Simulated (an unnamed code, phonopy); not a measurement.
# Grüneisen parameters and expansion of ZrB2 (P6/mmm), part 3 of 4

Which modes of ZrB2 drive its thermal expansion?

unnamed code; DFT PBEsol, scalar-relativistic, plane waves, PAW; PAW set soft_1.

So far. Step 9 (Phonons, V/V0 0.985): No mode is imaginary beyond numerical noise at the solved wavevectors. The highest zone-centre mode (no LO–TO term) moved by +2.2 % for a volume change of -1.5 %.

## Step 10: Relaxing at fixed volume, V/V0 1.03

Each volume of the series is relaxed in shape and positions, since modes respond to internal strain as well.

The cell differs from the one that the last finished run ended in (a 3.140 → 3.186 Å, b 3.140 → 3.186 Å, c 3.488 → 3.542 Å).

The input, input.yaml:

```yaml
crystal:
  lattice:
    - [3.1859741952, 0.0, 0.0]
    - [-1.5929870976, 2.7591345889, 0.0]
    - [0.0, 0.0, 3.5421630269]
  atoms:
    - { symbol: Zr, position: [0.0, 0.0, 0.0] }
    - { symbol: B, position: [0.3333333333, 0.6666666667, 0.5] }
    - { symbol: B, position: [0.6666666667, 0.3333333333, 0.5] }
kpoints:
  mp_grid: { grid: [15, 15, 12] }
hamiltonian:
  xc: pbesol
  pseudopotentials: { kind: paw, paw: { folder: soft_1 }, xc_functional: pbe }
scf:
  occupations: { method: methfessel_paxton, width: 0.2 }
  lower_state_search: "off"
output:
  forces: true
  stress: true
  eigenvalues: true
relax:
  adjacent_minimum: "off"
  f_tol: 0.001
  max_steps: 60
  cell: { stress_tol: 0.01, fix: [volume] }
```

On the command line:

```
$ dft run input.yaml --threads 18 --pin off --max-ram 92160MiB --backend cuda --events-out ev --progress --plain --runs-dir out --max-vram 78GiB
```

Numbers of over 12 decimals in the logs are rounded to 6 here.

What it wrote:

```text
[...]
Crystal: 3 atoms, lattice volume = 31.137 Å³
Basis set: ecut = 420 eV, 575 PW (Γ), exchange–correlation on 48×48×48 points (8 copies of the dense FFT grid, shifted against one another)
Bands: 13, of which v1, the nominal top of the filled ones, is band 9 counted from 1 (8 counted from 0)
Symmetry: 24 space group operations
[...]
k-point 188: bands = [... 5 lower, 6.7890, 10.5551, 12.7849, 12.7849, 19.4657, 21.3891, 21.3891, 21.9451]
--- Relaxed structure (3 steps of the walk, 3 accepted, 1 SCFs on fresh bases) ---
[...]
cell:  # Å, volume = 31.1375 Å³
    - [3.184012, 0.0, 0.0]
    - [-1.592006, 2.757436, 0.0]
    - [0.0, 0.0, 3.546530]
  atoms:
    - { symbol: Zr, position: [0, 0, 0.0] }
    - { symbol: B, position: [0.333333, 0.666667, 0.500000] }
    - { symbol: B, position: [0.666667, 0.333333, 0.500000] }
[key lines of the parts left out:]
SCF converged after 5 iterations
Free energy (F): -4437.222618 eV
Fermi energy:    15.435910 eV
P = ⅓ Tr σ = -6.9651 GPa (-69.651 kbar)
```

The job ended after 2.9 s (1 × NVIDIA GB200 with 18 threads of Arm Neoverse V2, shared host; peak memory 1.1 GiB; 13 s of CPU time).

Relaxation path:

```csv
step,energy less that of the first step (eV),largest force component (eV/Å),pressure (GPa),volume (Å³)
1,0.0000,0.0000,-6.99,31.14
2,-0.0001,0.0000,-6.95,31.14
3,-0.0001,0.0000,-6.97,31.14
4*,-0.0001,0.0000,-6.97,31.14
```

Relaxation steps marked * repeat the geometry before them on a plane-wave basis chosen anew for their cell, so energy and pressure can jump there.

The run keeps the 24 symmetry operations that it works with, so distortions that break them were not tested.

```csv
"conventional cell, symmetrised",before,after,change
a (Å),3.186,3.184,-0.1 %
b (Å),3.186,3.184,-0.1 %
c (Å),3.542,3.547,+0.1 %
volume (Å³/atom),10.38,10.38,-0.0 %
```

Final coordinates:

```xyz
3
Lattice="3.1840 0.0000 0.0000 -1.5920 2.7574 0.0000 0.0000 0.0000 3.5465" Properties=species:S:1:pos:R:3 pbc="T T T"
Zr    0.0000    0.0000    0.0000
B     0.0000    1.8383    1.7733
B     1.5920    0.9191    1.7733
```

The cell shrank by 0.0 % in volume.

## Step 11: Lattice dynamics at this volume, V/V0 1.03

The same q-mesh and k-mesh are kept at every volume, so that much of their error can cancel in the differences.

input.yaml, the sections that differ from step 10:

```yaml
crystal:
  lattice:
    - [3.1840122726, 0.0, 0.0]
    - [-1.5920061363, 2.757435514, 0.0]
    - [0.0, 0.0, 3.5465295872]
  atoms:
    - { symbol: Zr, position: [0.0, 0.0, 0.0] }
    - { symbol: B, position: [0.3333333333, 0.6666666667, 0.5] }
    - { symbol: B, position: [0.6666666667, 0.3333333333, 0.5] }
output:
  eigenvalues: true
phonons:
  method: dfpt
  qmesh: [3, 3, 4]
  temperatures: { t_max: 1000, t_step: 50 }
  qpath:
    path:
      - [[0.0, 0.0, 0.0], [0.5, 0.0, 0.0], [0.33333333, 0.33333333, 0.0], [0.0, 0.0, 0.0], [0.0, 0.0, 0.5], [0.5, 0.0, 0.5], [0.33333333, 0.33333333, 0.5], [0.0, 0.0, 0.5]]
      - [[0.5, 0.0, 0.5], [0.5, 0.0, 0.0]]
      - [[0.33333333, 0.33333333, 0.0], [0.33333333, 0.33333333, 0.5]]
    npoints: 10
# kpoints, hamiltonian, scf: as in step 10
# relax: removed
```

What it wrote:

```text
[...]
Crystal: 3 atoms, lattice volume = 31.137 Å³
Basis set: ecut = 420 eV, 575 PW (Γ), exchange–correlation on 48×48×48 points (8 copies of the dense FFT grid, shifted against one another)
Bands: 13, of which v1, the nominal top of the filled ones, is band 9 counted from 1 (8 counted from 0)
Symmetry: 24 space group operations
k-points: 189 of 2700
[...]
k-point 188: bands = [... 5 lower, 6.7890, 10.5551, 12.7849, 12.7849, 19.4657, 21.3891, 21.3891, 21.9451]
[...]
ASR residual: 1.132e-4 → 0.000e0 eV/Å²; symmetrization residual: 9.419e-12 eV/Å²
  ASR residual per site (eV/Å²): 1.13e-4 1.06e-5 1.06e-5
  Γ frequencies (cm⁻¹): 0.00 0.00 0.00 443.27 443.27 453.96 551.51 754.74 754.74
--- Phonons (arbitrary-q DFPT): 9 irreducible q on the 3×3×4 mesh ---
[...]
interpolated dispersion: 93 rows × 9 modes
[...]
[key lines of the parts left out:]
SCF converged after 8 iterations
Free energy (F): -4437.222618 eV
Fermi energy:    15.435910 eV
```

Elapsed: 5.2 s, on 1 × NVIDIA GB200 with 18 threads; peak memory 1.9 GiB; 21 s of CPU time.

No mode is imaginary beyond numerical noise at the solved wavevectors. The highest zone-centre mode (no LO–TO term) moved by -4.2 % for a volume change of +3.0 %.

## Step 12: Relaxing at fixed volume, V/V0 0.97

The volume is fixed at the new value while shape and atoms relax, so that only the volume differs between members of the series.

The cell differs from the one that the last finished run ended in (a 3.184 → 3.123 Å, b 3.184 → 3.123 Å, c 3.547 → 3.472 Å).

input.yaml, the sections that differ from step 11:

```yaml
crystal:
  lattice:
    - [3.122868932, 0.0, 0.0]
    - [-1.561434466, 2.7044838278, 0.0]
    - [0.0, 0.0, 3.4720026563]
  atoms:
    - { symbol: Zr, position: [0.0, 0.0, 0.0] }
    - { symbol: B, position: [0.3333333333, 0.6666666667, 0.5] }
    - { symbol: B, position: [0.6666666667, 0.3333333333, 0.5] }
output:
  forces: true
  stress: true
  eigenvalues: true
relax:
  adjacent_minimum: "off"
  f_tol: 0.001
  max_steps: 60
  cell: { stress_tol: 0.01, fix: [volume] }
# kpoints, hamiltonian, scf: as in step 11
# phonons: removed
```

What it wrote:

```text
[...]
Crystal: 3 atoms, lattice volume = 29.324 Å³
Basis set: ecut = 420 eV, 563 PW (Γ), exchange–correlation on 48×48×48 points (8 copies of the dense FFT grid, shifted against one another)
Bands: 13, of which v1, the nominal top of the filled ones, is band 9 counted from 1 (8 counted from 0)
Symmetry: 24 space group operations
[...]
k-point 188: bands = [... 5 lower, 7.5189, 11.4990, 13.7655, 13.7655, 20.8311, 22.9648, 22.9648, 23.4446]
--- Relaxed structure (3 steps of the walk, 3 accepted, 1 SCFs on fresh bases) ---
[...]
cell:  # Å, volume = 29.3237 Å³
    - [3.124605, 0, 0]
    - [-1.562302, 2.705987, 0]
    - [0, 0, 3.468146]
  atoms:
    - { symbol: Zr, position: [0, 0, 0.0] }
    - { symbol: B, position: [0.333333, 0.666667, 0.5] }
    - { symbol: B, position: [0.666667, 0.333333, 0.5] }
[key lines of the parts left out:]
SCF converged after 4 iterations
Free energy (F): -4437.220494 eV
Fermi energy:    16.426051 eV
P = ⅓ Tr σ = 8.0820 GPa (80.820 kbar)
```

Wall time 3.5 s (1 × NVIDIA GB200 with 18 threads); peak memory 1.1 GiB.

The steps of the relaxation:

```csv
step,energy less that of the first step (eV),largest force component (eV/Å),pressure (GPa),volume (Å³)
1,0.0000,0.0000,8.10,29.32
2,-0.0001,0.0000,8.08,29.32
3,-0.0001,0.0000,8.08,29.32
4*,-0.0001,0.0000,8.08,29.32
```

Relaxation steps marked * repeat the geometry before them on a plane-wave basis chosen anew for their cell, so energy and pressure can jump there.

The run keeps the 24 symmetry operations that it works with, so distortions that break them were not tested.

```csv
"conventional cell, symmetrised",before,after,change
a (Å),3.123,3.125,+0.1 %
b (Å),3.123,3.125,+0.1 %
c (Å),3.472,3.468,-0.1 %
volume (Å³/atom),9.77,9.77,+0.0 %
```

Final coordinates:

```cif
data_structure
_symmetry_space_group_name_H-M 'P 1'
_symmetry_Int_Tables_number 1
_cell_length_a 3.1246
_cell_length_b 3.1246
_cell_length_c 3.4681
_cell_angle_alpha 90.000
_cell_angle_beta 90.000
_cell_angle_gamma 120.000
_cell_volume 29.32
loop_
_atom_site_label
_atom_site_type_symbol
_atom_site_fract_x
_atom_site_fract_y
_atom_site_fract_z
_atom_site_occupancy
Zr1 Zr 0.00000 0.00000 0.00000 1
B2 B 0.33333 0.66667 0.50000 1
B3 B 0.66667 0.33333 0.50000 1
```

The cell grew by 0.0 % in volume.

## Step 13: Phonons, V/V0 0.97

The same q-mesh and k-mesh are kept at every volume, so that much of their error can cancel in the differences.

input.yaml, the sections that differ from step 12:

```yaml
crystal:
  lattice:
    - [3.1246048108, 0.0, 0.0]
    - [-1.5623024054, 2.705987143, 0.0]
    - [0.0, 0.0, 3.4681459754]
  atoms:
    - { symbol: Zr, position: [0.0, 0.0, 0.0] }
    - { symbol: B, position: [0.3333333333, 0.6666666667, 0.5] }
    - { symbol: B, position: [0.6666666667, 0.3333333333, 0.5] }
output:
  eigenvalues: true
phonons:
  method: dfpt
  qmesh: [3, 3, 4]
  temperatures: { t_max: 1000, t_step: 50 }
  qpath:
    path:
      - [[0.0, 0.0, 0.0], [0.5, 0.0, 0.0], [0.33333333, 0.33333333, 0.0], [0.0, 0.0, 0.0], [0.0, 0.0, 0.5], [0.5, 0.0, 0.5], [0.33333333, 0.33333333, 0.5], [0.0, 0.0, 0.5]]
      - [[0.5, 0.0, 0.5], [0.5, 0.0, 0.0]]
      - [[0.33333333, 0.33333333, 0.0], [0.33333333, 0.33333333, 0.5]]
    npoints: 10
# kpoints, hamiltonian, scf: as in step 12
# relax: removed
```

What it wrote:

```text
[...]
Crystal: 3 atoms, lattice volume = 29.324 Å³
Basis set: ecut = 420 eV, 563 PW (Γ), exchange–correlation on 48×48×48 points (8 copies of the dense FFT grid, shifted against one another)
Bands: 13, of which v1, the nominal top of the filled ones, is band 9 counted from 1 (8 counted from 0)
Symmetry: 24 space group operations
k-points: 189 of 2700
[...]
k-point 188: bands = [... 5 lower, 7.5189, 11.4990, 13.7655, 13.7655, 20.8311, 22.9648, 22.9648, 23.4446]
[...]
ASR residual: 2.532e-4 → 0.000e0 eV/Å²; symmetrization residual: 1.691e-12 eV/Å²
  ASR residual per site (eV/Å²): 2.53e-4 6.94e-6 6.94e-6
  Γ frequencies (cm⁻¹): 0.00 0.00 0.00 481.11 481.11 508.16 591.19 821.89 821.89
--- Phonons (arbitrary-q DFPT): 9 irreducible q on the 3×3×4 mesh ---
[...]
interpolated dispersion: 93 rows × 9 modes
[...]
[key lines of the parts left out:]
SCF converged after 8 iterations
Free energy (F): -4437.220494 eV
Fermi energy:    16.426051 eV
```

The job ended after 4.9 s (1 × NVIDIA GB200 with 18 threads; peak memory 1.8 GiB).

No mode is imaginary beyond numerical noise at the solved wavevectors. The highest zone-centre mode (no LO–TO term) moved by +4.4 % for a volume change of -3.0 %.

## Step 14: A cell at another volume, V/V0 1.05

Each volume of the series is relaxed in shape and positions, since modes respond to internal strain as well.

The cell differs from the one that the last finished run ended in (a 3.125 → 3.206 Å, b 3.125 → 3.206 Å, c 3.468 → 3.565 Å).

input.yaml, the sections that differ from step 13:

```yaml
crystal:
  lattice:
    - [3.2064633384, 0.0, 0.0]
    - [-1.6032316692, 2.7768787073, 0.0]
    - [0.0, 0.0, 3.5649428364]
  atoms:
    - { symbol: Zr, position: [0.0, 0.0, 0.0] }
    - { symbol: B, position: [0.3333333333, 0.6666666667, 0.5] }
    - { symbol: B, position: [0.6666666667, 0.3333333333, 0.5] }
output:
  forces: true
  stress: true
  eigenvalues: true
relax:
  adjacent_minimum: "off"
  f_tol: 0.001
  max_steps: 60
  cell: { stress_tol: 0.01, fix: [volume] }
# kpoints, hamiltonian, scf: as in step 13
# phonons: removed
```

What it wrote:

```text
[...]
Crystal: 3 atoms, lattice volume = 31.742 Å³
Basis set: ecut = 420 eV, 611 PW (Γ), exchange–correlation on 48×48×48 points (8 copies of the dense FFT grid, shifted against one another)
Bands: 13, of which v1, the nominal top of the filled ones, is band 9 counted from 1 (8 counted from 0)
Symmetry: 24 space group operations
[...]
k-point 188: bands = [... 5 lower, 6.5626, 10.2664, 12.4839, 12.4839, 19.0400, 20.9002, 20.9002, 21.4792]
--- Relaxed structure (3 steps of the walk, 3 accepted, 1 SCFs on fresh bases) ---
[...]
cell:  # Å, volume = 31.7421 Å³
    - [3.203068, 0.0, 0.0]
    - [-1.601534, 2.773939, 0.0]
    - [0.0, 0.0, 3.572504]
  atoms:
    - { symbol: Zr, position: [0, 0, 0.0] }
    - { symbol: B, position: [0.333333, 0.666667, 0.5] }
    - { symbol: B, position: [0.666667, 0.333333, 0.5] }
[key lines of the parts left out:]
SCF converged after 5 iterations
Free energy (F): -4437.188465 eV
Fermi energy:    15.127206 eV
P = ⅓ Tr σ = -11.0689 GPa (-110.689 kbar)
```

It took 3.1 s on 1 × NVIDIA GB200 with 18 threads; peak memory 1.1 GiB; 13 s of CPU time.

## Step 15: Phonons, V/V0 1.05

Phonons at this volume give one point of F(V, T); meshes stay fixed along the series.

input.yaml, the sections that differ from step 14:

```yaml
crystal:
  lattice:
    - [3.203068384, 0.0, 0.0]
    - [-1.601534192, 2.7739385906, 0.0]
    - [0.0, 0.0, 3.5725038565]
  atoms:
    - { symbol: Zr, position: [0.0, 0.0, 0.0] }
    - { symbol: B, position: [0.3333333333, 0.6666666667, 0.5] }
    - { symbol: B, position: [0.6666666667, 0.3333333333, 0.5] }
output:
  eigenvalues: true
phonons:
  method: dfpt
  qmesh: [3, 3, 4]
  temperatures: { t_max: 1000, t_step: 50 }
  qpath:
    path:
      - [[0.0, 0.0, 0.0], [0.5, 0.0, 0.0], [0.33333333, 0.33333333, 0.0], [0.0, 0.0, 0.0], [0.0, 0.0, 0.5], [0.5, 0.0, 0.5], [0.33333333, 0.33333333, 0.5], [0.0, 0.0, 0.5]]
      - [[0.5, 0.0, 0.5], [0.5, 0.0, 0.0]]
      - [[0.33333333, 0.33333333, 0.0], [0.33333333, 0.33333333, 0.5]]
    npoints: 10
# kpoints, hamiltonian, scf: as in step 14
# relax: removed
```

What it wrote:

```text
[...]
Crystal: 3 atoms, lattice volume = 31.742 Å³
Basis set: ecut = 420 eV, 611 PW (Γ), exchange–correlation on 48×48×48 points (8 copies of the dense FFT grid, shifted against one another)
Bands: 13, of which v1, the nominal top of the filled ones, is band 9 counted from 1 (8 counted from 0)
Symmetry: 24 space group operations
k-points: 189 of 2700
[...]
k-point 188: bands = [... 5 lower, 6.5626, 10.2664, 12.4839, 12.4839, 19.0400, 20.9002, 20.9002, 21.4792]
[...]
ASR residual: 1.006e-4 → 0.000e0 eV/Å²; symmetrization residual: 2.645e-11 eV/Å²
  ASR residual per site (eV/Å²): 1.01e-4 8.99e-6 8.99e-6
  Γ frequencies (cm⁻¹): 0.00 0.00 0.00 431.33 431.33 436.74 538.99 733.76 733.76
--- Phonons (arbitrary-q DFPT): 9 irreducible q on the 3×3×4 mesh ---
[...]
interpolated dispersion: 93 rows × 9 modes
[...]
[key lines of the parts left out:]
SCF converged after 8 iterations
Free energy (F): -4437.188465 eV
Fermi energy:    15.127206 eV
```

Run time: 5.8 s. Hardware: 1 × NVIDIA GB200 with 18 threads; peak memory 1.9 GiB; 22 s of CPU time.

No LO-TO term. Phonon branches along the path, in cm⁻¹:

```csv
point,branch 1,branch 2,branch 3,branch 4,branch 5,branch 6,branch 7,branch 8,branch 9
Γ,0,0,0,431,431,437,539,734,734
M,216,220,266,496,498,516,644,656,701
K,231,249,249,511,511,610,614,614,696
Γ,0,0,0,431,431,437,539,734,734
A,200,200,221,387,387,467,597,738,738
L,215,235,240,495,518,571,625,671,690
H,221,243,243,545,545,603,615,615,681
A,200,200,221,387,387,467,597,738,738
jump to L,215,235,240,495,518,571,625,671,690
M,216,220,266,496,498,516,644,656,701
jump to K,231,249,249,511,511,610,614,614,696
H,221,243,243,545,545,603,615,615,681
```

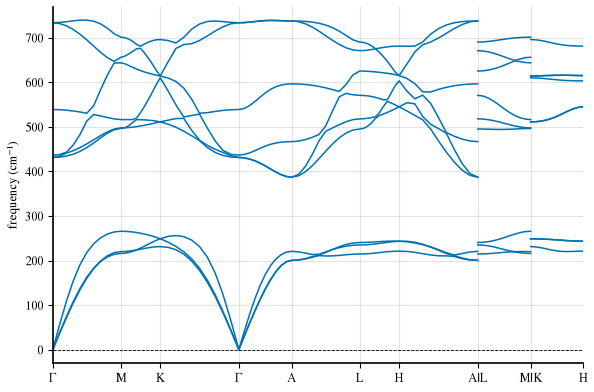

Phonon branches along the path.

No mode is imaginary beyond numerical noise at the solved wavevectors. The highest zone-centre mode (no LO–TO term) moved by -6.8 % for a volume change of +5.0 %.

## Step 16: How the modes move with volume

This step: DFT PBEsol, scalar-relativistic, plane waves, PAW; PAW set soft_1 (phonopy 4.10.0).

This step gave:

| Quantity | Value |
| --- | --- |
| share of modes with a negative Grüneisen parameter | 0 |

Mean Grüneisen, by row:

```csv
T (K),heat-capacity-weighted mean,root mean square
50,1.346,1.357
100,1.383,1.392
200,1.351,1.363
300,1.338,1.352
500,1.333,1.348
800,1.332,1.347
```

The mean mode Grueneisen parameter by wavenumber:

```csv
wavenumber (cm⁻¹),mean mode Grueneisen parameter
13,-
93,1.22
172,1.29
278,1.41
357,-
436,1.3
516,1.3
622,1.12
701,1.27
780,1.37
```

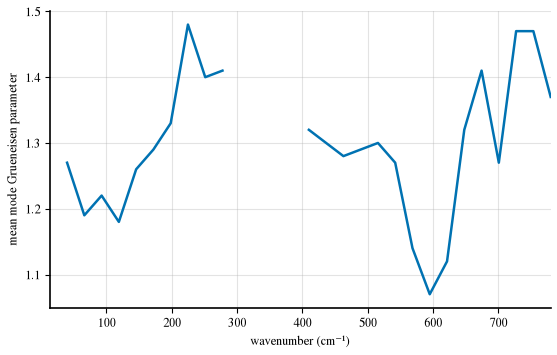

Mean mode Grueneisen parameter against wavenumber.

(Part 3 of 4 ends here.)

[Logs are printed without paths, hosts, clocks, repeated set-up lines and the standing remarks that a program may print on its own settings, such as how far it seeks lower states.]

[Hosts, paths, dates, database ids (printed as entryN), source tags and the programs' standing remarks are cut or masked in the printed files.]

[A step with changed settings may run another functional than the one named; its input shows which.]

[Of the runs on displaced cells, only some may be shown.]
